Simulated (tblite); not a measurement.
Geometry relaxation of C5H11O (part 1 of 4)

- system: C5H11O, multiplicity 2
- method: GFN2-xTB geometry optimisation, gas phase (tblite 0.8.0)

It belongs to a series of runs on one base structure; here: H added to sp2 C.

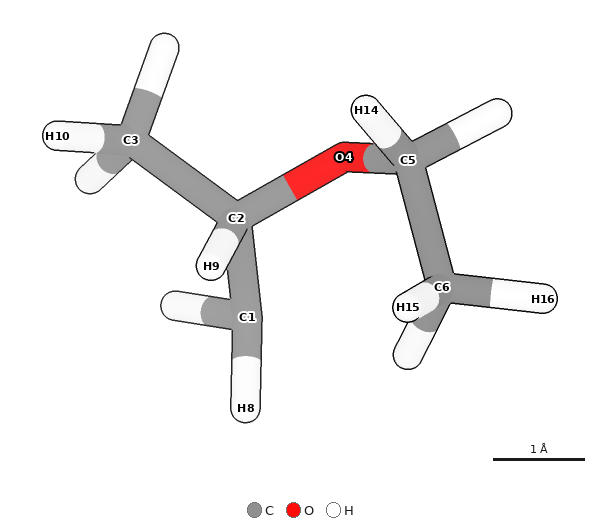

**Figure 1.** The structure as given in the input (stick view, seen at a tilt; atoms are numbered from 1 in the order of the input). Bond lengths as drawn: C–C 1.51 to 1.52 Å, C–H 1.09 to 1.13 Å and C–O 1.36 to 1.37 Å.

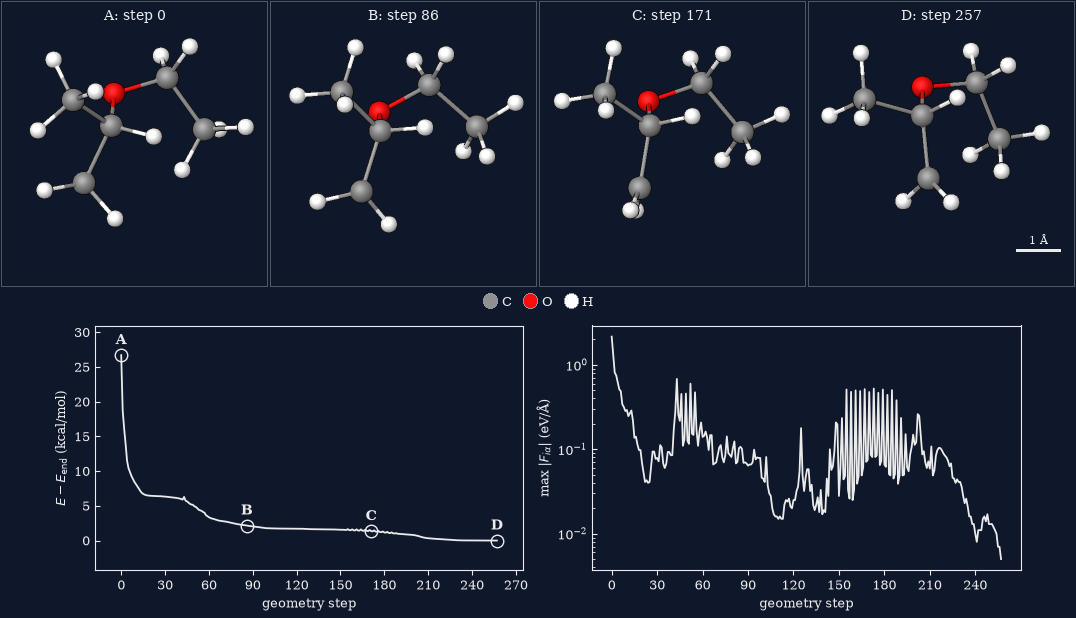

**Figure 2.** Frames of the relaxation (ball-and-stick view, seen at a tilt) above the curves, on which the letters mark them (steps are counted from 0).

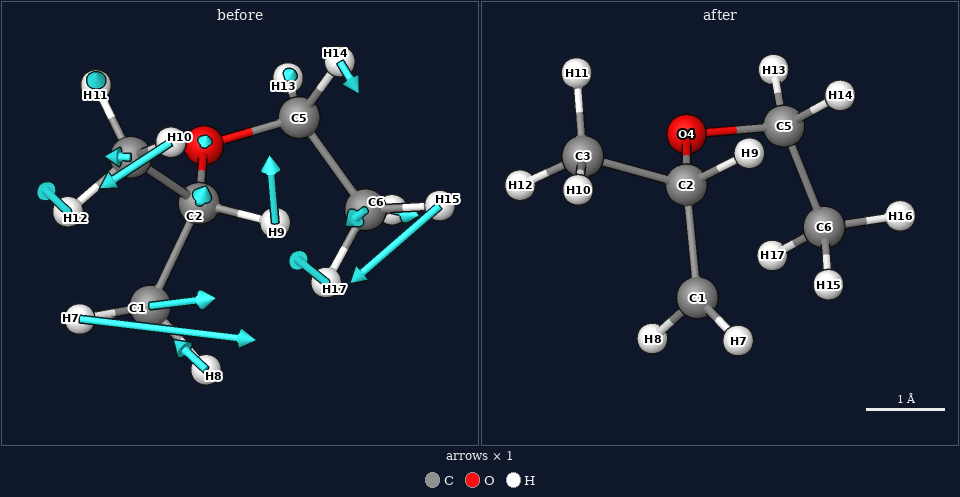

**Figure 3.** Before (left) and after (right) the relaxation, at one scale (ball-and-stick view, seen at a tilt). The teal arrows give the displacements, at true length. H7 moves most after the best rigid fit: 2.43 Å. By element the largest moves are H 2.43 Å, C 1.03 Å, O 0.22 Å. Among the contacts that change: C2–O4 1.368 → 1.425 Å, C1–C2 1.521 → 1.477 Å, C1–H7 1.115 → 1.072 Å, O4–C5 1.364 → 1.406 Å. Among the angles that change: C2–C1–H7 110.0° → 120.6°, C2–C1–H8 111.3° → 119.1°, C3–C2–O4 113.3° → 105.6°. The energy falls by 26.7 kcal/mol in 257 geometry steps. The largest force component goes from 2.2 to 0.005 eV/Å. (Atoms are counted from 1 in the order of the input.)

These pictures come from the run below.

Input file
```
{"job": {"kind": "relax", "xc": "GFN2-xTB", "basis": "xTB"}, "charge": 0, "multiplicity": 2}
C     -0.948000    -1.545400     0.510000
C     -0.719300    -0.047600     0.373100
C     -2.086700     0.562600     0.201800
O      0.097700     0.143300    -0.707800
C      1.312700     0.717000    -0.475100
C      2.149600    -0.100900     0.472500
H     -2.039100    -1.771500     0.459500
H     -0.484100    -1.938500     1.430500
H     -0.304200     0.287600     1.359100
H     -2.343000     1.302400     0.982700
H     -2.155700     1.028700    -0.802500
H     -2.854100    -0.230000     0.269200
H      1.874700     0.695600    -1.448800
H      1.270000     1.780500    -0.168500
H      2.467000     0.533200     1.356600
H      3.122900    -0.407300     0.008300
H      1.632500    -0.997400     0.819100
```

The first line tells a small driver script what to run in tblite; the rest is the geometry in Å.

Run as:
```bash
OMP_NUM_THREADS=1 python <driver script> task.json out
```

Log
```
step      E/eV     max force
  0    -550.90830    2.655
  1    -551.25372    1.464
  2    -551.36617    0.867
  3    -551.46223    0.826
  4    -551.56843    0.640
  5    -551.61479    0.558
  6    -551.63845    0.492
  7    -551.66305    0.417
  8    -551.68205    0.410
  9    -551.69952    0.358
 10    -551.71304    0.392
 11    -551.72659    0.342
 12    -551.74090    0.317
 13    -551.75580    0.331
 14    -551.76749    0.258
 15    -551.77467    0.191
 16    -551.77933    0.201
 17    -551.78263    0.146
 18    -551.78462    0.110
 19    -551.78580    0.103
 20    -551.78656    0.070
 21    -551.78721    0.066
 22    -551.78773    0.049
 23    -551.78809    0.048
 24    -551.78835    0.053
 25    -551.78865    0.054
 26    -551.78900    0.065
 27    -551.78952    0.098
 28    -551.79021    0.100
 29    -551.79100    0.082
 30    -551.79180    0.084
 31    -551.79264    0.073
 32    -551.79367    0.120
 33    -551.79481    0.127
 34    -551.79586    0.094
 35    -551.79673    0.074
 36    -551.79757    0.080
 37    -551.79867    0.095
 38    -551.80014    0.098
 39    -551.80195    0.089
 40    -551.80405    0.107
 41    -551.80662    0.179
 42    -551.81046    0.283
 43    -551.79373    0.698
 44    -551.81701    0.257
 45    -551.82142    0.218
 46    -551.82911    0.576
 47    -551.83671    0.126
 48    -551.84133    0.148
 49    -551.84287    0.603
 50    -551.85161    0.152
 51    -551.85616    0.133
 52    -551.86363    0.610
 53    -551.87410    0.167
 54    -551.87778    0.162
 55    -551.88093    0.499
 56    -551.88763    0.194
 57    -551.89253    0.170
 58    -551.90824    0.169
 59    -551.91388    0.215
 60    -551.92082    0.177
 61    -551.92513    0.161
 62    -551.92861    0.173
 63    -551.93088    0.144
 64    -551.93391    0.125
 65    -551.93655    0.158
 66    -551.93914    0.158
 67    -551.94206    0.095
 68    -551.94328    0.075
 69    -551.94416    0.074
 70    -551.94521    0.093
 71    -551.94666    0.106
 72    -551.94848    0.118
 73    -551.95046    0.115
 74    -551.95241    0.094
 75    -551.95445    0.103
 76    -551.95675    0.146
 77    -551.95892    0.098
 78    -551.96110    0.096
 79    -551.96283    0.102
 80    -551.96450    0.105
 81    -551.96642    0.126
 82    -551.96809    0.101
 83    -551.96911    0.080
 84    -551.96997    0.104
 85    -551.97092    0.110
 86    -551.97260    0.105
 87    -551.97431    0.085
 88    -551.97556    0.085
 89    -551.97666    0.080
 90    -551.97778    0.085
 91    -551.97887    0.088
 92    -551.98000    0.099
 93    -551.98125    0.082
 94    -551.98261    0.133
 95    -551.98371    0.086
 96    -551.98511    0.088
 97    -551.98651    0.085
 98    -551.98787    0.093
 99    -551.98875    0.062
100    -551.98933    0.056
101    -551.98967    0.053
102    -551.98989    0.090
103    -551.99023    0.039
104    -551.99058    0.033
105    -551.99090    0.033
106    -551.99104    0.027
107    -551.99117    0.022
108    -551.99126    0.020
109    -551.99135    0.018
110    -551.99142    0.018
111    -551.99146    0.018
112    -551.99150    0.018
113    -551.99155    0.025
114    -551.99162    0.032
115    -551.99173    0.033
116    -551.99186    0.027
117    -551.99201    0.030
118    -551.99216    0.028
119    -551.99231    0.024
120    -551.99246    0.028
121    -551.99258    0.028
122    -551.99272    0.034
123    -551.99294    0.038
124    -551.99321    0.059
125    -551.99284    0.188
126    -551.99379    0.052
127    -551.99405    0.038
128    -551.99474    0.050
129    -551.99496    0.081
130    -551.99521    0.077
131    -551.99546    0.037
132    -551.99556    0.038
133    -551.99571    0.027
134    -551.99584    0.022
135    -551.99594    0.022
136    -551.99603    0.027
137    -551.99609    0.019
138    -551.99612    0.034
139    -551.99616    0.019
140    -551.99622    0.022
141    -551.99630    0.021
142    -551.99640    0.049
143    -551.99653    0.032
144    -551.99660    0.107
145    -551.99691    0.058
146    -551.99719    0.067
147    -551.99761    0.101
148    -551.99743    0.218
149    -551.99804    0.223
150    -551.99859    0.032
151    -551.99904    0.076
152    -551.99858    0.268
153    -551.99977    0.051
154    -552.00024    0.058
155    -551.99505    0.643
156    -552.00115    0.037
157    -552.00168    0.034
158    -551.99640    0.622
159    -552.00235    0.027
160    -552.00288    0.040
161    -551.99624    0.670
162    -552.00351    0.047
163    -552.00401    0.059
164    -551.99665    0.678
165    -552.00472    0.057
166    -552.00526    0.077
167    -551.99802    0.715
168    -552.00615    0.090
169    -552.00679    0.097
170    -551.99987    0.641
171    -552.00795    0.106
172    -552.00872    0.108
173    -552.00258    0.672
174    -552.01017    0.109
175    -552.01104    0.116
176    -552.00647    0.594
177    -552.01285    0.086
178    -552.01386    0.104
179    -552.00946    0.603
180    -552.01578    0.095
181    -552.01682    0.092
182    -552.01207    0.609
183    -552.01867    0.069
184    -552.01967    0.071
185    -552.01509    0.557
186    -552.02129    0.058
187    -552.02215    0.065
188    -552.01980    0.419
189    -552.02360    0.042
190    -552.02426    0.055
191    -552.02432    0.262
192    -552.02560    0.054
193    -552.02603    0.057
194    -552.02668    0.172
195    -552.02754    0.065
196    -552.02793    0.067
197    -552.02883    0.110
198    -552.02933    0.111
199    -552.03066    0.190
200    -552.03153    0.129
201    -552.03342    0.123
202    -552.03530    0.347
203    -552.03709    0.270
204    -552.04009    0.150
205    -552.04335    0.088
206    -552.04557    0.133
207    -552.04736    0.099
208    -552.04934    0.069
209    -552.05086    0.084
210    -552.05176    0.083
211    -552.05246    0.122
212    -552.05305    0.070
213    -552.05391    0.072
214    -552.05486    0.093
215    -552.05549    0.116
216    -552.05618    0.114
217    -552.05716    0.109
218    -552.05776    0.099
219    -552.05839    0.093
220    -552.05889    0.095
221    -552.05952    0.096
222    -552.06027    0.097
223    -552.06103    0.085
224    -552.06167    0.071
225    -552.06218    0.060
226    -552.06268    0.056
227    -552.06305    0.049
228    -552.06354    0.049
229    -552.06398    0.047
230    -552.06439    0.049
231    -552.06474    0.037
232    -552.06503    0.033
233    -552.06522    0.026
234    -552.06534    0.028
235    -552.06543    0.025
236    -552.06552    0.020
237    -552.06558    0.017
238    -552.06563    0.013
239    -552.06566    0.015
240    -552.06568    0.011
241    -552.06571    0.012
242    -552.06573    0.014
243    -552.06575    0.015
244    -552.06578    0.014
245    -552.06581    0.015
246    -552.06585    0.016
247    -552.06589    0.014
248    -552.06594    0.018
249    -552.06600    0.017
250    -552.06604    0.015
251    -552.06608    0.014
252    -552.06611    0.012
253    -552.06615    0.013
254    -552.06620    0.012
255    -552.06623    0.010
256    -552.06625    0.010
257    -552.06626    0.006
```

Trajectory as extended XYZ (Å, eV, eV/Å), 48 of the 258 frames kept, from step=0 to step=257
```
17
Properties=species:S:1:pos:R:3:forces:R:3 step=0 energy=-550.90830
C    -0.9480   -1.5454    0.5100   -1.0910   0.2450   1.9920
C    -0.7193   -0.0476    0.3731   -0.8870  -1.5310   1.6550
C    -2.0867    0.5626    0.2018   -1.3100   1.0080  -0.4430
O     0.0977    0.1433   -0.7078   -0.1790   0.6000  -1.6770
C     1.3127    0.7170   -0.4751    1.7220   0.4670  -1.1070
C     2.1496   -0.1009    0.4725    2.1610   0.2860   1.5160
H    -2.0391   -1.7715    0.4595    1.3170  -0.6240  -0.3220
H    -0.4841   -1.9385    1.4305   -0.0570  -0.3570  -0.8530
H    -0.3042    0.2876    1.3591    0.2290   0.1050  -0.7160
H    -2.3430    1.3024    0.9827    0.2810  -0.2150  -0.4900
H    -2.1557    1.0287   -0.8025   -0.0510  -0.1720   0.6420
H    -2.8541   -0.2300    0.2692    0.1500   0.7010  -0.1870
H     1.8747    0.6956   -1.4488   -0.7770   0.1980   0.3580
H     1.2700    1.7805   -0.1685   -0.2730  -0.2020   0.0890
H     2.4670    0.5332    1.3566   -0.4820  -0.8530  -0.6660
H     3.1229   -0.4073    0.0083   -0.9110   0.0780   0.3080
H     1.6325   -0.9974    0.8191    0.1590   0.2670  -0.1000
17
Properties=species:S:1:pos:R:3:forces:R:3 step=5 energy=-551.61479
C    -1.0335   -1.4969    0.7127    0.0320  -0.2710  -0.1010
C    -0.7798   -0.0772    0.4068    0.2370   0.0710   0.0540
C    -2.1353    0.5987    0.1907    0.0100   0.0890  -0.0330
O     0.0761    0.1901   -0.7461   -0.0570  -0.5130   0.2130
C     1.3692    0.7128   -0.4930   -0.4610   0.0580  -0.1110
C     2.2196   -0.0838    0.5040   -0.1530  -0.0200  -0.1470
H    -1.9680   -1.9256    0.3960    0.2440  -0.1960  -0.0530
H    -0.4302   -2.0580    1.4036    0.0820   0.0290  -0.1230
H    -0.2543    0.3295    1.2749    0.0330   0.3480   0.1370
H    -2.3243    1.3382    0.9572   -0.0410   0.1820   0.0150
H    -2.1649    1.0530   -0.7893    0.0300   0.1870  -0.1310
H    -2.9145   -0.1519    0.2364   -0.2270   0.0930  -0.0140
H     1.8329    0.7253   -1.4879   -0.0690  -0.0060   0.1660
H     1.2522    1.7517   -0.1569    0.1100   0.1000   0.0700
H     2.4559    0.4970    1.3916    0.1030   0.0220  -0.0830
H     3.1247   -0.4318    0.0247    0.2190   0.0600   0.0710
H     1.6671   -0.9590    0.8142   -0.0920  -0.2320   0.0700
17
Properties=species:S:1:pos:R:3:forces:R:3 step=11 energy=-551.72659
C    -1.0219   -1.5073    0.7443   -0.0540   0.0080   0.1090
C    -0.8020   -0.0754    0.4529    0.1280   0.1120  -0.1680
C    -2.1432    0.6344    0.1846    0.0640   0.0150   0.0280
O     0.0719    0.0802   -0.7119   -0.0300   0.1240   0.1550
C     1.3251    0.6897   -0.4820   -0.0760  -0.0680  -0.0340
C     2.2115   -0.1006    0.4935    0.0110   0.0450  -0.0030
H    -1.8767   -2.0231    0.3471    0.0780   0.0890  -0.1050
H    -0.3689   -2.0872    1.3678    0.1670   0.1020  -0.0230
H    -0.2629    0.4188    1.2778   -0.2020  -0.1410   0.0450
H    -2.3278    1.3939    0.9354   -0.0030   0.1100   0.0490
H    -2.1456    1.1015   -0.7950    0.1260   0.0050  -0.0390
H    -2.9649   -0.0734    0.2189   -0.0260  -0.0420  -0.0220
H     1.7833    0.7282   -1.4724   -0.0180  -0.0860  -0.0690
H     1.2294    1.7387   -0.1408   -0.2470  -0.2340   0.0330
H     2.4644    0.4900    1.3630   -0.0370   0.1130   0.2270
H     3.1450   -0.4088    0.0416    0.0650  -0.0720  -0.1920
H     1.6764   -0.9877    0.8149    0.0530  -0.0790   0.0080
17
Properties=species:S:1:pos:R:3:forces:R:3 step=16 energy=-551.77933
C    -1.0168   -1.4986    0.7847   -0.0420   0.0630   0.0310
C    -0.8197   -0.0649    0.4728   -0.1410  -0.0210   0.1410
C    -2.1423    0.6700    0.1826   -0.0130   0.0000  -0.0290
O     0.0548    0.0205   -0.6784   -0.0360  -0.0080  -0.0600
C     1.2950    0.6477   -0.4727   -0.0070   0.0010   0.0210
C     2.2220   -0.1087    0.4972   -0.0240   0.0000  -0.0390
H    -1.7841   -2.0539    0.2816   -0.0110   0.0200  -0.0310
H    -0.2795   -2.0597    1.3301    0.0040   0.0820  -0.0220
H    -0.3241    0.4404    1.3108    0.1210  -0.0630   0.0350
H    -2.3265    1.4493    0.9212    0.0320  -0.0700  -0.0500
H    -2.0916    1.1312   -0.8004    0.0040  -0.0260  -0.0050
H    -2.9844   -0.0183    0.1997    0.0590   0.0120  -0.0380
H     1.7360    0.6996   -1.4724   -0.0140  -0.0280   0.0340
H     1.1351    1.6748   -0.1163    0.0060   0.0560   0.0160
H     2.4531    0.4972    1.3741   -0.0010  -0.1280  -0.0980
H     3.1517   -0.3966    0.0102   -0.0560   0.0650   0.0600
H     1.7143   -1.0179    0.8147    0.1200   0.0440   0.0350
17
Properties=species:S:1:pos:R:3:forces:R:3 step=22 energy=-551.78773
C    -1.0288   -1.4913    0.7995   -0.0120  -0.0140   0.0000
C    -0.8307   -0.0618    0.4888    0.0110  -0.0030   0.0060
C    -2.1417    0.6757    0.1795   -0.0080   0.0070   0.0020
O     0.0438    0.0107   -0.6679   -0.0080  -0.0260  -0.0410
C     1.2819    0.6409   -0.4674   -0.0120  -0.0030  -0.0030
C     2.2191   -0.1117    0.4922    0.0290  -0.0010   0.0210
H    -1.7688   -2.0544    0.2644   -0.0090   0.0140   0.0080
H    -0.2642   -2.0386    1.3191   -0.0250  -0.0080   0.0120
H    -0.3138    0.4314    1.3215    0.0060   0.0080   0.0270
H    -2.3261    1.4547    0.9135   -0.0300   0.0130   0.0030
H    -2.0780    1.1311   -0.8049    0.0180  -0.0030  -0.0080
H    -2.9832   -0.0107    0.1858    0.0000  -0.0120  -0.0130
H     1.7210    0.6903   -1.4673   -0.0210  -0.0060  -0.0030
H     1.1198    1.6691   -0.1120    0.0250   0.0220   0.0130
H     2.4531    0.4857    1.3685    0.0020   0.0170   0.0320
H     3.1509   -0.3805    0.0051    0.0190   0.0170  -0.0340
H     1.7386   -1.0286    0.8210    0.0160  -0.0220  -0.0220
```

Timing: the GFN2-xTB geometry optimisation behind this (17 atoms in its input) took 1.9 s of wall time on one thread of Arm Neoverse N1, with a peak memory of 0.18 GiB. The host was shared, so the time is rough.
